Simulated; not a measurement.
# AgC₁₈ (slab): what the fields show

Input file:

```
crystal:
  lattice:
    - [7.398, 0.0, 0.0]
    - [-3.699, 6.406856, 0.0]
    - [0.0, 0.0, 13.0]
  atoms:
    - { symbol: C, position: [0.0, 0.0, 0.0769231] }
    - { symbol: C, position: [0.2222222, 0.1111111, 0.0769231] }
    - { symbol: C, position: [0.0, 0.3333333, 0.0769231] }
    - { symbol: C, position: [0.2222222, 0.4444444, 0.0769231] }
    - { symbol: C, position: [0.0, 0.6666667, 0.0769231] }
    - { symbol: C, position: [0.2222222, 0.7777778, 0.0769231] }
    - { symbol: C, position: [0.3333333, 0.0, 0.0769231] }
    - { symbol: C, position: [0.5555556, 0.1111111, 0.0769231] }
    - { symbol: C, position: [0.3333333, 0.3333333, 0.0769231] }
    - { symbol: C, position: [0.5555556, 0.4444444, 0.0769231] }
    - { symbol: C, position: [0.3333333, 0.6666667, 0.0769231] }
    - { symbol: C, position: [0.5555556, 0.7777778, 0.0769231] }
    - { symbol: C, position: [0.6666667, 0.0, 0.0769231] }
    - { symbol: C, position: [0.8888889, 0.1111111, 0.0769231] }
    - { symbol: C, position: [0.6666667, 0.3333333, 0.0769231] }
    - { symbol: C, position: [0.8888889, 0.4444444, 0.0769231] }
    - { symbol: C, position: [0.6666667, 0.6666667, 0.0769231] }
    - { symbol: C, position: [0.8888889, 0.7777778, 0.0769231] }
    - { symbol: Ag, position: [0.707564, 0.6358716, 0.2469231], spin: 1.0 }
magnetization:
  spin_polarized: true
basis:
  ecutwfc: 420.0
kpoints:
  mp_grid: { grid: [2, 2, 1] }
hamiltonian:
  xc: pbe
scf:
  occupations: { method: gaussian, width: 0.02 }
  lower_state_search: "off"
relax:
  f_tol: 0.03
  max_steps: 60
  adjacent_minimum: "off"
output:
  write_density: true
  write_potential: true
  elf: true
  volumetric_format: npy
```

Command:

```sh
dft run input.yaml --threads 2 --pin off --max-ram 5120MiB --backend cpu --events-out ev --progress --plain --runs-dir out
```

The fields are those of the relaxed geometry.

Spin-polarised.

Theory: DFT PBE, scalar-relativistic, plane waves, PAW.

The density is the valence pseudo-density of a PAW calculation; it isn't the true density close to the nuclei.

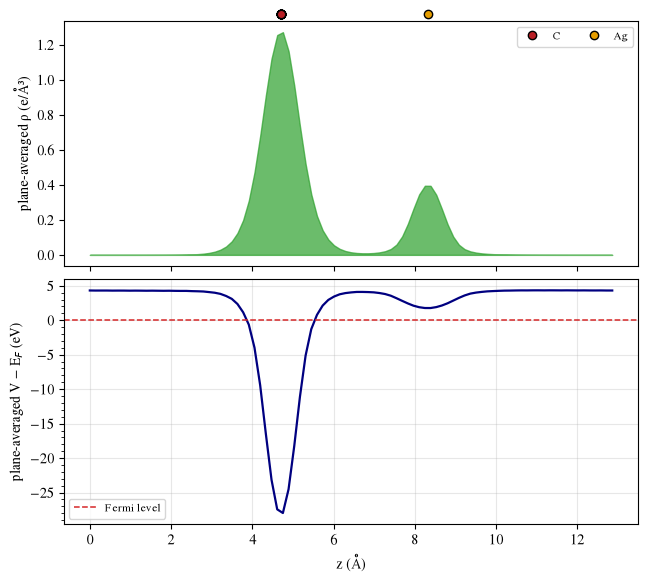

Figure 1. Plane average of the electrostatic potential energy of an electron and of the valence electron density across the slab. Circles mark the heights of the atoms.

Question: How far above the Fermi level of the calculation is the vacuum level?

Answer: 4.3 eV. The slab has a gap, so where the Fermi level lies in it, or at its edge, is a convention, and this isn't a work function in the metallic sense.

Question: What are the slab's thickness and the vacuum gap?

Answer: The outermost nuclei are 3.6 Å apart, in 2 atomic planes; the rest of the cell's height, 9.4 Å, is vacuum.

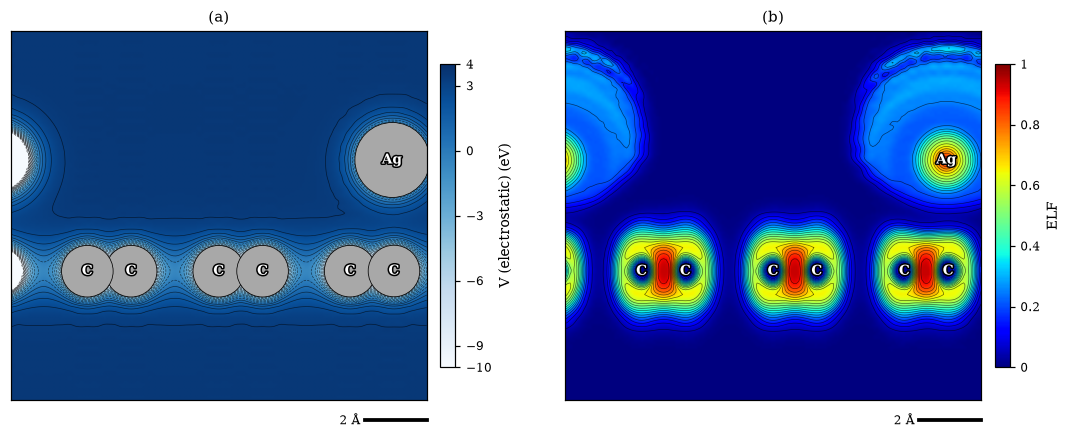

Figure 2. (a) electrostatic potential (local pseudopotential plus Hartree) felt by an electron; (b) electron localisation function on the (110) plane of the calculation cell, a cut from vacuum to vacuum. Grey discs cover the atomic cores in the potential map.

Question: Interpret the plot.

Answer: Atoms in the plane: C and Ag.
C–C (1.42 Å): the ELF peaks at about 0.95 between the atoms: a covalent bond.
Ag–C (3.61 Å): the ELF is about 0.05 at the midpoint (no localised pair shows between them).
The features right at Ag lie inside the PAW spheres, where the map follows smoothed inner orbitals and isn't to be read closely.
Outside the cores the potential energy rises away from the atoms and is highest in the vacuum; its zero is arbitrary.

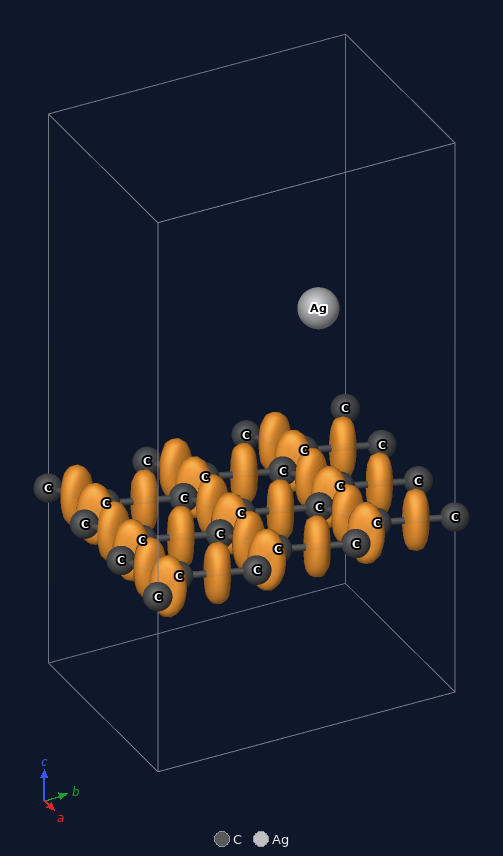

Figure 3. Isosurface of the electron localisation function at 0.85 (orange), seen slightly off an axis. Core shells and regions of very low density are left out. Sticks mark near contacts.

Question: Identify the bonds, lone pairs and shells in this picture.

Answer: The ELF exceeds this value in 27 regions between bonded C–C atoms (shared pairs), counted in one cell of 19 atoms. Counts are for one cell; the picture repeats the cell along the surface.

The PBE relaxation behind this (19 atoms in its input) took 3.1 min (wall time) on 2 threads of Arm Neoverse V1, with a peak memory of 1 GiB. The host was shared, so the time is rough. The program was a development build.
